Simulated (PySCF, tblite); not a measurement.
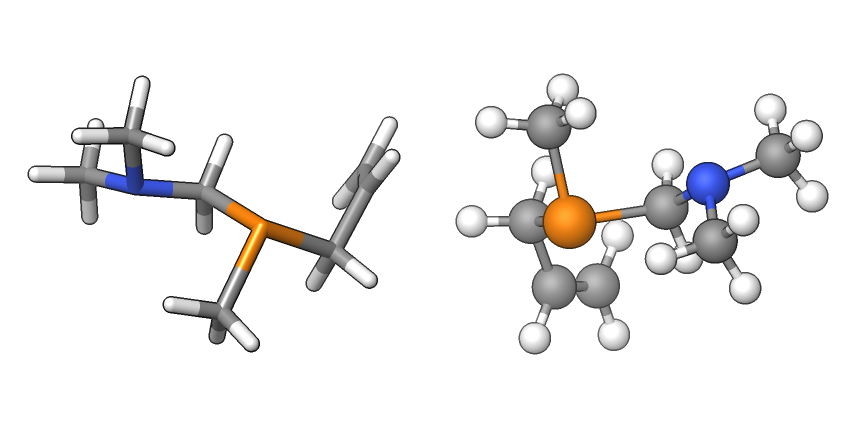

The same structure drawn twice, from different directions. Colours: carbon grey, phosphorus orange, nitrogen blue, hydrogen white.

The computed structure is the end point of a GFN2-xTB optimisation. A GFN2-xTB frequency run at this geometry shows a minimum.

> Which formula does it have?

C7H16NP, 25 atoms: 7 carbon, 16 hydrogen, 1 nitrogen and 1 phosphorus.

> What is the point group of this geometry?

C1.

The parts below concern this one geometry. Atoms keep their numbers from picture to picture.

**Geometry**

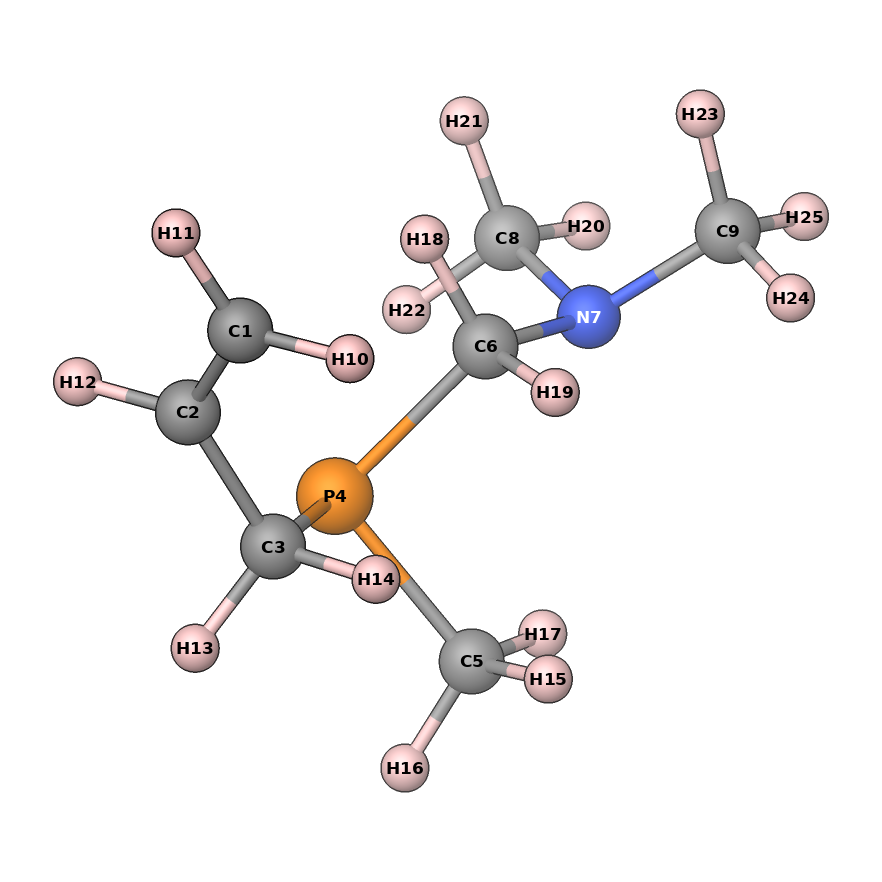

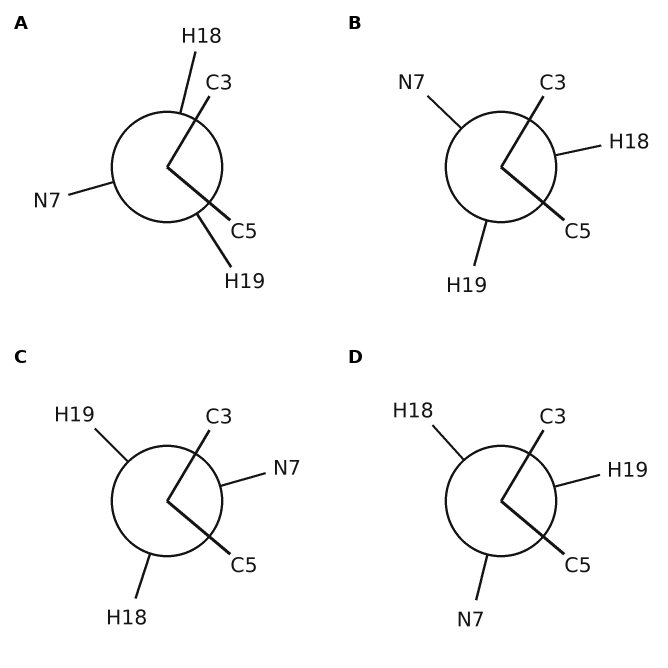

Depth is shown by fading: the farther an atom, the more it takes the colour of the background. Bonds that would overlap in a projection are set slightly apart. A GFN2-xTB frequency run at this geometry shows a minimum.

> Which Newman projection shows the view along P4–C6, with P4 in front?

D. The torsion angle C3–P4–C6–N7 is 163°, antiperiplanar (anti).

**Electronic properties**

A GFN2-xTB frequency run at this geometry shows a minimum. Level of theory: PBE0/pcSseg-1, gas phase (PySCF 2.14.0).

Computed properties:

- dipole moment: 1.09 D
- HOMO energy (Kohn–Sham orbital): −6.12 eV
- LUMO energy (Kohn–Sham orbital): 0.28 eV
- HOMO–LUMO gap: 6.40 eV

**NMR shielding**

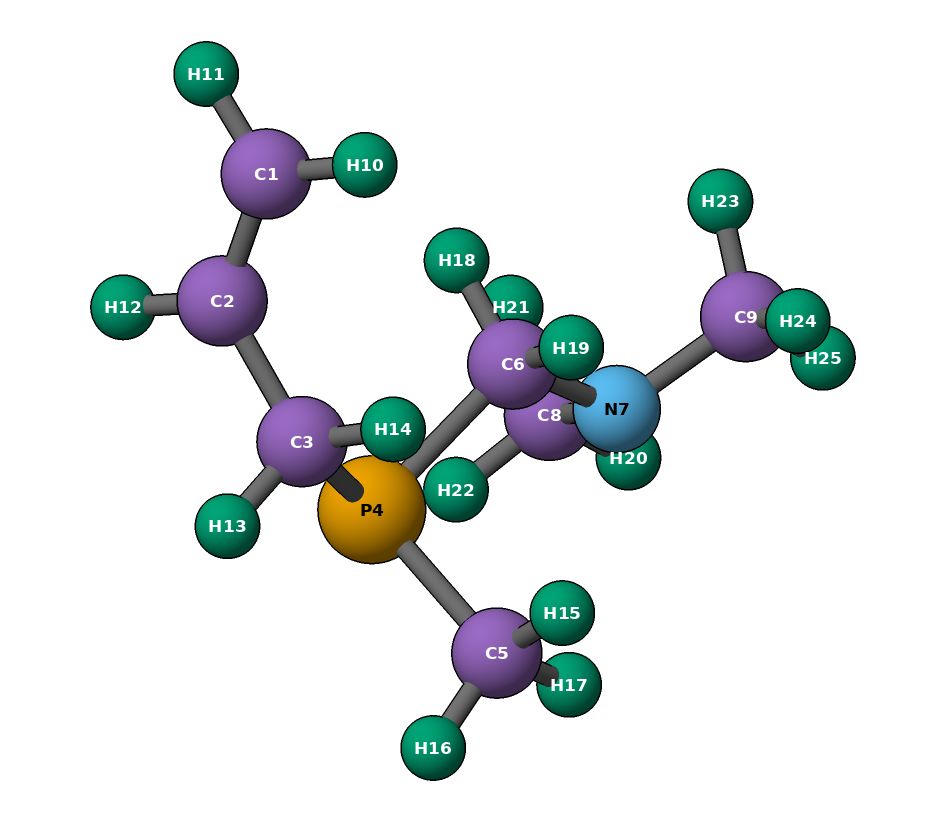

A GFN2-xTB frequency run at this geometry shows a minimum. Properties computed with GIAO PBE0/pcSseg-1 NMR shielding, non-relativistic, gas phase (PySCF 2.14.0). Principal shieldings σ11 ≤ σ22 ≤ σ33, span Ω = σ33 − σ11, skew κ = 3(σiso − σ22)/Ω.

Give the shielding tensors of the P atoms.

| atom | σ11 | σ22 | σ33 | σiso | Ω | κ |
| --- | --- | --- | --- | --- | --- | --- |
| P4 | 364.3 | 401.4 | 423.7 | 396.5 | 59.4 | −0.25 |

Shieldings and span in ppm.

**Charges**

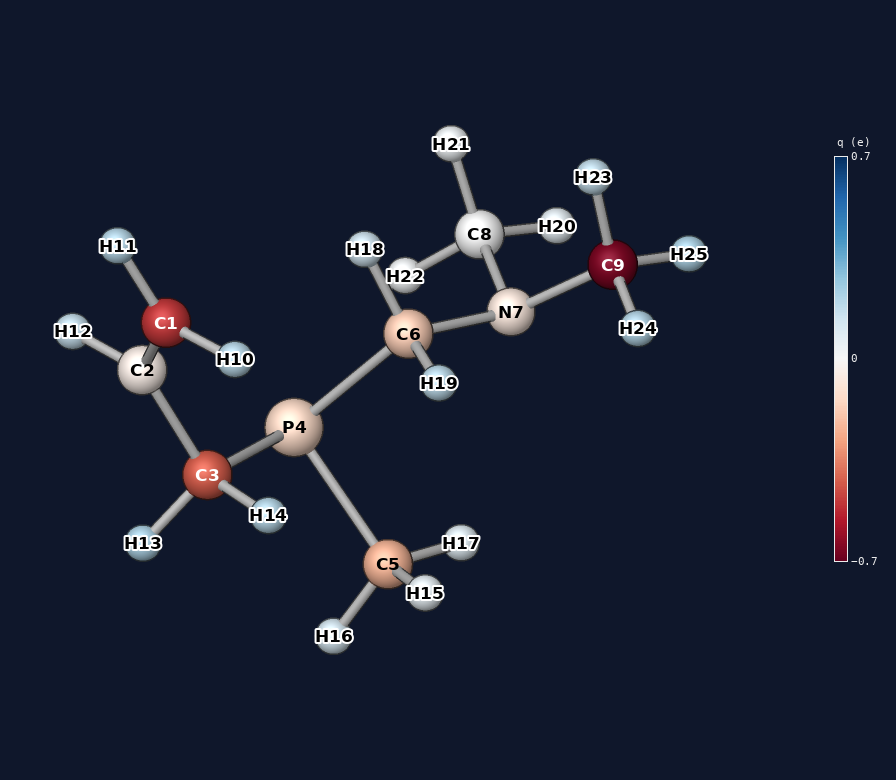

Atoms are coloured by their ESP-fitted charges. A GFN2-xTB frequency run at this geometry shows a minimum. Level of theory: PBE0/pcSseg-1, gas phase (PySCF 2.14.0).

> Which atom carries the highest charge (most positive or least negative)?

H25 (0.22 e).

> And the lowest?

C9 (−0.66 e).

Give the ESP-fitted charges atom by atom.

| atom | value (e) |
| --- | --- |
| C1 | −0.49 |
| C2 | −0.05 |
| C3 | −0.43 |
| P4 | −0.13 |
| C5 | −0.23 |
| C6 | −0.17 |
| N7 | −0.07 |
| C8 | 0.01 |
| C9 | −0.66 |
| H10 | 0.19 |
| H11 | 0.19 |
| H12 | 0.16 |
| H13 | 0.21 |
| H14 | 0.19 |
| H15 | 0.06 |
| H16 | 0.12 |
| H17 | 0.08 |
| H18 | 0.14 |
| H19 | 0.18 |
| H20 | 0.06 |
| H21 | 0.03 |
| H22 | 0.02 |
| H23 | 0.17 |
| H24 | 0.20 |
| H25 | 0.22 |

The geometry is semi-empirical. Around P such bond lengths and angles can be off by a tenth of an ångström or more and by several degrees, and values that hang on the shape move with them.

Wall times with 25 atoms in the input: PBE0/pcSseg-1 NMR shielding in PySCF, 67 s, on one thread of Arm Neoverse V1. The hosts were shared with other jobs, which can slow a run.
